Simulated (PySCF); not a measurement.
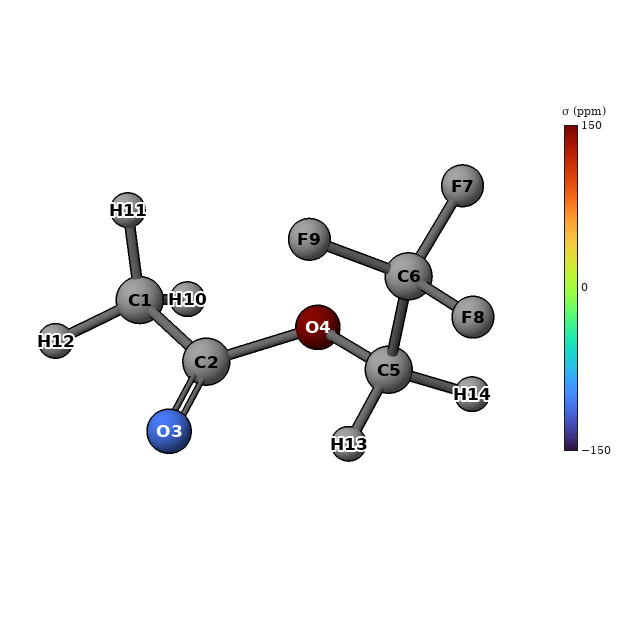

Atoms are coloured by their isotropic NMR shieldings (O only, the others grey). Computed geometry: PBE0-D3(BJ)/def2-SVP optimisation. No frequency run is at hand to confirm it as a minimum. Method: GIAO PBE0/pcSseg-1 NMR shielding, non-relativistic, gas phase (PySCF 2.14.0).

List the isotropic NMR shieldings of the O atoms.

```json
{"atom": "O3", "σ (ppm)": "−107.6"}
{"atom": "O4", "σ (ppm)": "147.5"}
```

Timing: the PBE0/pcSseg-1 NMR shielding run behind this (14 atoms in its input) took 21 s of wall time on one thread (processor not recorded).
